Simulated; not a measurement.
BSiNH₇ClO₂: molecular dynamics (part 2 of 3)

BSiNH₇ClO₂; RKS PBE/def2-SVP. It belongs to a series of runs on one base structure; here: dynamics from the highest image of the converged band.

Geometry of the input (Å):
```
B  -0.1407  -0.0215  0.4429
N  0.2479  0.0854  1.9319
H  -0.3359  -0.4547  2.5783
H  1.2389  -0.1171  2.1084
O  0.9361  -0.2900  -0.3907
H  0.6593  -0.4094  -1.3146
Cl -1.7433  -0.9128  0.1089
O  -0.5293  1.6337  0.4551
Si -1.9724  2.4070  -0.0354
H  -2.2143  2.0632  -1.4732
H  -3.1423  2.0152  0.8200
H  -1.7355  3.8832  0.1108
H  -0.1806  1.3799  1.5088
```

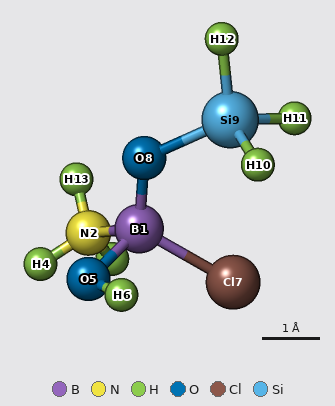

Figure 1. The geometry at step 146 of the log (ball-and-stick view, seen at a tilt; atoms are numbered from 1 in the order of the input).

### What the program printed, continued
```
md step    91: t =    45.50 fs  T =   441.7 K  F+E_penalty+E_count = -26751.51817997 eV  E_kin = 0.628027 eV  conserved = -26750.89015271 eV  (31 SCF iters)
md step    92: t =    46.00 fs  T =   420.4 K  F+E_penalty+E_count = -26751.48743201 eV  E_kin = 0.597789 eV  conserved = -26750.88964266 eV  (31 SCF iters)
md step    93: t =    46.50 fs  T =   399.4 K  F+E_penalty+E_count = -26751.45703197 eV  E_kin = 0.567859 eV  conserved = -26750.88917320 eV  (31 SCF iters)
md step    94: t =    47.00 fs  T =   383.6 K  F+E_penalty+E_count = -26751.43432416 eV  E_kin = 0.545475 eV  conserved = -26750.88884900 eV  (31 SCF iters)
md step    95: t =    47.50 fs  T =   376.8 K  F+E_penalty+E_count = -26751.42450541 eV  E_kin = 0.535789 eV  conserved = -26750.88871656 eV  (31 SCF iters)
md step    96: t =    48.00 fs  T =   380.5 K  F+E_penalty+E_count = -26751.42976046 eV  E_kin = 0.540967 eV  conserved = -26750.88879364 eV  (31 SCF iters)
md step    97: t =    48.50 fs  T =   393.8 K  F+E_penalty+E_count = -26751.44893705 eV  E_kin = 0.559859 eV  conserved = -26750.88907810 eV  (28 SCF iters)
md step    98: t =    49.00 fs  T =   413.6 K  F+E_penalty+E_count = -26751.47761028 eV  E_kin = 0.588071 eV  conserved = -26750.88953954 eV  (30 SCF iters)
md step    99: t =    49.50 fs  T =   435.1 K  F+E_penalty+E_count = -26751.50867764 eV  E_kin = 0.618587 eV  conserved = -26750.89009038 eV  (31 SCF iters)
md step   100: t =    50.00 fs  T =   452.4 K  F+E_penalty+E_count = -26751.53387712 eV  E_kin = 0.643318 eV  conserved = -26750.89055946 eV  (31 SCF iters)
md step   101: t =    50.50 fs  T =   461.2 K  F+E_penalty+E_count = -26751.54653411 eV  E_kin = 0.655821 eV  conserved = -26750.89071314 eV  (31 SCF iters)
md step   102: t =    51.00 fs  T =   460.4 K  F+E_penalty+E_count = -26751.54506694 eV  E_kin = 0.654687 eV  conserved = -26750.89038006 eV  (31 SCF iters)
md step   103: t =    51.50 fs  T =   454.1 K  F+E_penalty+E_count = -26751.53526857 eV  E_kin = 0.645608 eV  conserved = -26750.88966083 eV  (31 SCF iters)
md step   104: t =    52.00 fs  T =   449.7 K  F+E_penalty+E_count = -26751.52840674 eV  E_kin = 0.639399 eV  conserved = -26750.88900792 eV  (31 SCF iters)
md step   105: t =    52.50 fs  T =   453.9 K  F+E_penalty+E_count = -26751.53432646 eV  E_kin = 0.645391 eV  conserved = -26750.88893502 eV  (31 SCF iters)
md step   106: t =    53.00 fs  T =   467.3 K  F+E_penalty+E_count = -26751.55399469 eV  E_kin = 0.664468 eV  conserved = -26750.88952672 eV  (31 SCF iters)
md step   107: t =    53.50 fs  T =   483.9 K  F+E_penalty+E_count = -26751.57833087 eV  E_kin = 0.687992 eV  conserved = -26750.89033849 eV  (31 SCF iters)
md step   108: t =    54.00 fs  T =   495.0 K  F+E_penalty+E_count = -26751.59464546 eV  E_kin = 0.703811 eV  conserved = -26750.89083487 eV  (31 SCF iters)
md step   109: t =    54.50 fs  T =   495.0 K  F+E_penalty+E_count = -26751.59463447 eV  E_kin = 0.703825 eV  conserved = -26750.89080936 eV  (31 SCF iters)
md step   110: t =    55.00 fs  T =   483.5 K  F+E_penalty+E_count = -26751.57782017 eV  E_kin = 0.687420 eV  conserved = -26750.89040028 eV  (31 SCF iters)
md step   111: t =    55.50 fs  T =   464.2 K  F+E_penalty+E_count = -26751.54984505 eV  E_kin = 0.659983 eV  conserved = -26750.88986178 eV  (31 SCF iters)
md step   112: t =    56.00 fs  T =   442.6 K  F+E_penalty+E_count = -26751.51873291 eV  E_kin = 0.629348 eV  conserved = -26750.88938524 eV  (31 SCF iters)
md step   113: t =    56.50 fs  T =   423.9 K  F+E_penalty+E_count = -26751.49185307 eV  E_kin = 0.602797 eV  conserved = -26750.88905653 eV  (31 SCF iters)
md step   114: t =    57.00 fs  T =   411.8 K  F+E_penalty+E_count = -26751.47440238 eV  E_kin = 0.585507 eV  conserved = -26750.88889522 eV  (31 SCF iters)
md step   115: t =    57.50 fs  T =   407.9 K  F+E_penalty+E_count = -26751.46894673 eV  E_kin = 0.580045 eV  conserved = -26750.88890137 eV  (30 SCF iters)
md step   116: t =    58.00 fs  T =   412.3 K  F+E_penalty+E_count = -26751.47536383 eV  E_kin = 0.586291 eV  conserved = -26750.88907280 eV  (30 SCF iters)
md step   117: t =    58.50 fs  T =   423.1 K  F+E_penalty+E_count = -26751.49091892 eV  E_kin = 0.601528 eV  conserved = -26750.88939097 eV  (31 SCF iters)
md step   118: t =    59.00 fs  T =   436.7 K  F+E_penalty+E_count = -26751.51067218 eV  E_kin = 0.620885 eV  conserved = -26750.88978761 eV  (31 SCF iters)
md step   119: t =    59.50 fs  T =   449.1 K  F+E_penalty+E_count = -26751.52867709 eV  E_kin = 0.638557 eV  conserved = -26750.89011964 eV  (30 SCF iters)
md step   120: t =    60.00 fs  T =   457.2 K  F+E_penalty+E_count = -26751.54025797 eV  E_kin = 0.650062 eV  conserved = -26750.89019609 eV  (30 SCF iters)
md step   121: t =    60.50 fs  T =   460.6 K  F+E_penalty+E_count = -26751.54484271 eV  E_kin = 0.654948 eV  conserved = -26750.88989456 eV  (30 SCF iters)
md step   122: t =    61.00 fs  T =   462.9 K  F+E_penalty+E_count = -26751.54754492 eV  E_kin = 0.658217 eV  conserved = -26750.88932769 eV  (30 SCF iters)
md step   123: t =    61.50 fs  T =   470.0 K  F+E_penalty+E_count = -26751.55717702 eV  E_kin = 0.668300 eV  conserved = -26750.88887737 eV  (30 SCF iters)
md step   124: t =    62.00 fs  T =   486.4 K  F+E_penalty+E_count = -26751.58049697 eV  E_kin = 0.691570 eV  conserved = -26750.88892715 eV  (31 SCF iters)
md step   125: t =    62.50 fs  T =   511.4 K  F+E_penalty+E_count = -26751.61663878 eV  E_kin = 0.727144 eV  conserved = -26750.88949524 eV  (29 SCF iters)
md step   126: t =    63.00 fs  T =   539.2 K  F+E_penalty+E_count = -26751.65686261 eV  E_kin = 0.766655 eV  conserved = -26750.89020723 eV  (29 SCF iters)
md step   127: t =    63.50 fs  T =   562.2 K  F+E_penalty+E_count = -26751.68999836 eV  E_kin = 0.799346 eV  conserved = -26750.89065275 eV  (29 SCF iters)
md step   128: t =    64.00 fs  T =   575.2 K  F+E_penalty+E_count = -26751.70858306 eV  E_kin = 0.817882 eV  conserved = -26750.89070104 eV  (30 SCF iters)
md step   129: t =    64.50 fs  T =   577.2 K  F+E_penalty+E_count = -26751.71112289 eV  E_kin = 0.820638 eV  conserved = -26750.89048467 eV  (30 SCF iters)
md step   130: t =    65.00 fs  T =   569.8 K  F+E_penalty+E_count = -26751.70040005 eV  E_kin = 0.810194 eV  conserved = -26750.89020593 eV  (30 SCF iters)
md step   131: t =    65.50 fs  T =   556.0 K  F+E_penalty+E_count = -26751.68052658 eV  E_kin = 0.790538 eV  conserved = -26750.88998859 eV  (30 SCF iters)
md step   132: t =    66.00 fs  T =   538.1 K  F+E_penalty+E_count = -26751.65497631 eV  E_kin = 0.765122 eV  conserved = -26750.88985452 eV  (30 SCF iters)
md step   133: t =    66.50 fs  T =   517.8 K  F+E_penalty+E_count = -26751.62605992 eV  E_kin = 0.736280 eV  conserved = -26750.88977994 eV  (31 SCF iters)
md step   134: t =    67.00 fs  T =   496.1 K  F+E_penalty+E_count = -26751.59514703 eV  E_kin = 0.705399 eV  conserved = -26750.88974841 eV  (32 SCF iters)
md step   135: t =    67.50 fs  T =   473.4 K  F+E_penalty+E_count = -26751.56286415 eV  E_kin = 0.673096 eV  conserved = -26750.88976812 eV  (31 SCF iters)
md step   136: t =    68.00 fs  T =   449.5 K  F+E_penalty+E_count = -26751.52899135 eV  E_kin = 0.639136 eV  conserved = -26750.88985527 eV  (29 SCF iters)
md step   137: t =    68.50 fs  T =   423.6 K  F+E_penalty+E_count = -26751.49230477 eV  E_kin = 0.602310 eV  conserved = -26750.88999516 eV  (30 SCF iters)
md step   138: t =    69.00 fs  T =   394.4 K  F+E_penalty+E_count = -26751.45089551 eV  E_kin = 0.560781 eV  conserved = -26750.89011408 eV  (32 SCF iters)
md step   139: t =    69.50 fs  T =   361.0 K  F+E_penalty+E_count = -26751.40336911 eV  E_kin = 0.513283 eV  conserved = -26750.89008622 eV  (32 SCF iters)
md step   140: t =    70.00 fs  T =   324.2 K  F+E_penalty+E_count = -26751.35075666 eV  E_kin = 0.460957 eV  conserved = -26750.88980012 eV  (32 SCF iters)
md step   141: t =    70.50 fs  T =   287.5 K  F+E_penalty+E_count = -26751.29802598 eV  E_kin = 0.408741 eV  conserved = -26750.88928536 eV  (32 SCF iters)
md step   142: t =    71.00 fs  T =   256.4 K  F+E_penalty+E_count = -26751.25340793 eV  E_kin = 0.364628 eV  conserved = -26750.88878024 eV  (32 SCF iters)
md step   143: t =    71.50 fs  T =   236.4 K  F+E_penalty+E_count = -26751.22474860 eV  E_kin = 0.336154 eV  conserved = -26750.88859507 eV  (32 SCF iters)
md step   144: t =    72.00 fs  T =   229.4 K  F+E_penalty+E_count = -26751.21497345 eV  E_kin = 0.326140 eV  conserved = -26750.88883346 eV  (31 SCF iters)
md step   145: t =    72.50 fs  T =   233.0 K  F+E_penalty+E_count = -26751.22062115 eV  E_kin = 0.331347 eV  conserved = -26750.88927379 eV  (32 SCF iters)
md step   146: t =    73.00 fs  T =   243.0 K  F+E_penalty+E_count = -26751.23503541 eV  E_kin = 0.345449 eV  conserved = -26750.88958613 eV  (32 SCF iters)
md step   147: t =    73.50 fs  T =   255.7 K  F+E_penalty+E_count = -26751.25317574 eV  E_kin = 0.363543 eV  conserved = -26750.88963243 eV  (32 SCF iters)
md step   148: t =    74.00 fs  T =   270.3 K  F+E_penalty+E_count = -26751.27378599 eV  E_kin = 0.384258 eV  conserved = -26750.88952815 eV  (32 SCF iters)
md step   149: t =    74.50 fs  T =   287.3 K  F+E_penalty+E_count = -26751.29791194 eV  E_kin = 0.408444 eV  conserved = -26750.88946785 eV  (32 SCF iters)
md step   150: t =    75.00 fs  T =   307.1 K  F+E_penalty+E_count = -26751.32614252 eV  E_kin = 0.436599 eV  conserved = -26750.88954390 eV  (32 SCF iters)
md step   151: t =    75.50 fs  T =   328.8 K  F+E_penalty+E_count = -26751.35720409 eV  E_kin = 0.467494 eV  conserved = -26750.88970964 eV  (32 SCF iters)
md step   152: t =    76.00 fs  T =   350.7 K  F+E_penalty+E_count = -26751.38853496 eV  E_kin = 0.498670 eV  conserved = -26750.88986475 eV  (32 SCF iters)
md step   153: t =    76.50 fs  T =   371.2 K  F+E_penalty+E_count = -26751.41770372 eV  E_kin = 0.527754 eV  conserved = -26750.88994942 eV  (31 SCF iters)
md step   154: t =    77.00 fs  T =   389.2 K  F+E_penalty+E_count = -26751.44330959 eV  E_kin = 0.553335 eV  conserved = -26750.88997507 eV  (31 SCF iters)
md step   155: t =    77.50 fs  T =   404.3 K  F+E_penalty+E_count = -26751.46485476 eV  E_kin = 0.574859 eV  conserved = -26750.88999612 eV  (29 SCF iters)
md step   156: t =    78.00 fs  T =   416.3 K  F+E_penalty+E_count = -26751.48197163 eV  E_kin = 0.591911 eV  conserved = -26750.89006018 eV  (32 SCF iters)
md step   157: t =    78.50 fs  T =   424.5 K  F+E_penalty+E_count = -26751.49376768 eV  E_kin = 0.603606 eV  conserved = -26750.89016170 eV  (32 SCF iters)
md step   158: t =    79.00 fs  T =   428.1 K  F+E_penalty+E_count = -26751.49894841 eV  E_kin = 0.608719 eV  conserved = -26750.89022983 eV  (32 SCF iters)
md step   159: t =    79.50 fs  T =   426.7 K  F+E_penalty+E_count = -26751.49688136 eV  E_kin = 0.606718 eV  conserved = -26750.89016293 eV  (32 SCF iters)
md step   160: t =    80.00 fs  T =   421.4 K  F+E_penalty+E_count = -26751.48902547 eV  E_kin = 0.599107 eV  conserved = -26750.88991842 eV  (32 SCF iters)
md step   161: t =    80.50 fs  T =   414.8 K  F+E_penalty+E_count = -26751.47941299 eV  E_kin = 0.589817 eV  conserved = -26750.88959602 eV  (32 SCF iters)
md step   162: t =    81.00 fs  T =   410.4 K  F+E_penalty+E_count = -26751.47301479 eV  E_kin = 0.583596 eV  conserved = -26750.88941881 eV  (32 SCF iters)
md step   163: t =    81.50 fs  T =   410.0 K  F+E_penalty+E_count = -26751.47246544 eV  E_kin = 0.582922 eV  conserved = -26750.88954394 eV  (32 SCF iters)
md step   164: t =    82.00 fs  T =   412.1 K  F+E_penalty+E_count = -26751.47586216 eV  E_kin = 0.585984 eV  conserved = -26750.88987857 eV  (31 SCF iters)
md step   165: t =    82.50 fs  T =   413.6 K  F+E_penalty+E_count = -26751.47819965 eV  E_kin = 0.588072 eV  conserved = -26750.89012782 eV  (31 SCF iters)
md step   166: t =    83.00 fs  T =   411.9 K  F+E_penalty+E_count = -26751.47568274 eV  E_kin = 0.585623 eV  conserved = -26750.89006002 eV  (31 SCF iters)
md step   167: t =    83.50 fs  T =   407.5 K  F+E_penalty+E_count = -26751.46913853 eV  E_kin = 0.579431 eV  conserved = -26750.88970799 eV  (31 SCF iters)
md step   168: t =    84.00 fs  T =   403.9 K  F+E_penalty+E_count = -26751.46362286 eV  E_kin = 0.574305 eV  conserved = -26750.88931743 eV  (30 SCF iters)
md step   169: t =    84.50 fs  T =   404.9 K  F+E_penalty+E_count = -26751.46488980 eV  E_kin = 0.575762 eV  conserved = -26750.88912738 eV  (31 SCF iters)
md step   170: t =    85.00 fs  T =   412.6 K  F+E_penalty+E_count = -26751.47583100 eV  E_kin = 0.586624 eV  conserved = -26750.88920700 eV  (31 SCF iters)
md step   171: t =    85.50 fs  T =   426.1 K  F+E_penalty+E_count = -26751.49534387 eV  E_kin = 0.605889 eV  conserved = -26750.88945448 eV  (30 SCF iters)
md step   172: t =    86.00 fs  T =   443.1 K  F+E_penalty+E_count = -26751.51972015 eV  E_kin = 0.630002 eV  conserved = -26750.88971826 eV  (30 SCF iters)
md step   173: t =    86.50 fs  T =   460.7 K  F+E_penalty+E_count = -26751.54488360 eV  E_kin = 0.654982 eV  conserved = -26750.88990171 eV  (31 SCF iters)
md step   174: t =    87.00 fs  T =   476.8 K  F+E_penalty+E_count = -26751.56788564 eV  E_kin = 0.677891 eV  conserved = -26750.88999470 eV  (30 SCF iters)
md step   175: t =    87.50 fs  T =   490.3 K  F+E_penalty+E_count = -26751.58718303 eV  E_kin = 0.697155 eV  conserved = -26750.89002761 eV  (31 SCF iters)
md step   176: t =    88.00 fs  T =   500.9 K  F+E_penalty+E_count = -26751.60226541 eV  E_kin = 0.712247 eV  conserved = -26750.89001863 eV  (31 SCF iters)
md step   177: t =    88.50 fs  T =   508.8 K  F+E_penalty+E_count = -26751.61341819 eV  E_kin = 0.723471 eV  conserved = -26750.88994688 eV  (31 SCF iters)
md step   178: t =    89.00 fs  T =   515.0 K  F+E_penalty+E_count = -26751.62198459 eV  E_kin = 0.732204 eV  conserved = -26750.88978109 eV  (31 SCF iters)
md step   179: t =    89.50 fs  T =   521.3 K  F+E_penalty+E_count = -26751.63070395 eV  E_kin = 0.741155 eV  conserved = -26750.88954901 eV  (31 SCF iters)
md step   180: t =    90.00 fs  T =   530.1 K  F+E_penalty+E_count = -26751.64313031 eV  E_kin = 0.753740 eV  conserved = -26750.88938982 eV  (32 SCF iters)
md step   181: t =    90.50 fs  T =   542.9 K  F+E_penalty+E_count = -26751.66147624 eV  E_kin = 0.771978 eV  conserved = -26750.88949842 eV  (32 SCF iters)
md step   182: t =    91.00 fs  T =   558.3 K  F+E_penalty+E_count = -26751.68380891 eV  E_kin = 0.793858 eV  conserved = -26750.88995050 eV  (32 SCF iters)
md step   183: t =    91.50 fs  T =   571.5 K  F+E_penalty+E_count = -26751.70312370 eV  E_kin = 0.812561 eV  conserved = -26750.89056279 eV  (32 SCF iters)
md step   184: t =    92.00 fs  T =   576.2 K  F+E_penalty+E_count = -26751.71020582 eV  E_kin = 0.819241 eV  conserved = -26750.89096527 eV  (32 SCF iters)
md step   185: t =    92.50 fs  T =   568.4 K  F+E_penalty+E_count = -26751.69912218 eV  E_kin = 0.808254 eV  conserved = -26750.89086779 eV  (32 SCF iters)
md step   186: t =    93.00 fs  T =   549.4 K  F+E_penalty+E_count = -26751.67148379 eV  E_kin = 0.781194 eV  conserved = -26750.89029012 eV  (32 SCF iters)
md step   187: t =    93.50 fs  T =   525.0 K  F+E_penalty+E_count = -26751.63609795 eV  E_kin = 0.746528 eV  conserved = -26750.88956965 eV  (32 SCF iters)
md step   188: t =    94.00 fs  T =   502.7 K  F+E_penalty+E_count = -26751.60391926 eV  E_kin = 0.714786 eV  conserved = -26750.88913279 eV  (32 SCF iters)
md step   189: t =    94.50 fs  T =   487.1 K  F+E_penalty+E_count = -26751.58171194 eV  E_kin = 0.692519 eV  conserved = -26750.88919312 eV  (32 SCF iters)
md step   190: t =    95.00 fs  T =   477.7 K  F+E_penalty+E_count = -26751.56879039 eV  E_kin = 0.679158 eV  conserved = -26750.88963224 eV  (32 SCF iters)
md step   191: t =    95.50 fs  T =   470.1 K  F+E_penalty+E_count = -26751.55862568 eV  E_kin = 0.668484 eV  conserved = -26750.89014145 eV  (32 SCF iters)
md step   192: t =    96.00 fs  T =   459.2 K  F+E_penalty+E_count = -26751.54337963 eV  E_kin = 0.652922 eV  conserved = -26750.89045725 eV  (32 SCF iters)
md step   193: t =    96.50 fs  T =   441.3 K  F+E_penalty+E_count = -26751.51794846 eV  E_kin = 0.627460 eV  conserved = -26750.89048856 eV  (29 SCF iters)
md step   194: t =    97.00 fs  T =   415.8 K  F+E_penalty+E_count = -26751.48153995 eV  E_kin = 0.591251 eV  conserved = -26750.89028900 eV  (32 SCF iters)
md step   195: t =    97.50 fs  T =   384.8 K  F+E_penalty+E_count = -26751.43705240 eV  E_kin = 0.547092 eV  conserved = -26750.88996027 eV  (32 SCF iters)
md step   196: t =    98.00 fs  T =   351.7 K  F+E_penalty+E_count = -26751.38961268 eV  E_kin = 0.500033 eV  conserved = -26750.88957965 eV  (32 SCF iters)
md step   197: t =    98.50 fs  T =   320.8 K  F+E_penalty+E_count = -26751.34534492 eV  E_kin = 0.456153 eV  conserved = -26750.88919162 eV  (31 SCF iters)
md step   198: t =    99.00 fs  T =   296.6 K  F+E_penalty+E_count = -26751.31054677 eV  E_kin = 0.421700 eV  conserved = -26750.88884641 eV  (30 SCF iters)
md step   199: t =    99.50 fs  T =   282.8 K  F+E_penalty+E_count = -26751.29075276 eV  E_kin = 0.402113 eV  conserved = -26750.88863993 eV  (30 SCF iters)
these checks for a lower state are left out or cut short: starts, cluster_reference, orbital_swaps, neighbouring_geometries, increment
1409 factors; their error is unknown
mean field -26751.28917087 eV, -983.0917443543 hartree, gradient 1.1e-5 eV, S^2 0.000000; 0 other end points of the search recorded, 0 dependent functions left out
the calculation of the forces begins
reference -26751.28921050 eV, -983.0917458107 hartree; 33, 33 occupied and 94, 94 virtual orbitals, 1409 factors
1409 factors; their error is unknown
mean field evaluation 1632: about -26751.3665 eV, gradient 2.9e-1 eV
mean field -26751.28917087 eV, -983.0917443543 hartree, gradient 1.4e-5 eV, S^2 0.000000; 1 other end points of the search recorded, 0 dependent functions left out
the calculation of the forces begins
reference -26751.28921050 eV, -983.0917458107 hartree; 33, 33 occupied and 94, 94 virtual orbitals, 1409 factors
md step   200: t =   100.00 fs  T =   281.7 K  F+E_penalty+E_count = -26751.28917087 eV  E_kin = 0.400471 eV  conserved = -26750.88870000 eV  (29 SCF iters)
```

The PBE/def2-SVP dynamics run behind this (13 atoms in its input) took 2.6 min of wall time on 4 threads of Intel Xeon 6975P-C (Granite Rapids), with a peak memory of 0.19 GiB. Command: `dft run input.yaml --threads 4 --pin off --max-ram 5120MiB --backend cpu --events-out ev --progress --plain --runs-dir out`. The host was shared, and the program was a development build.
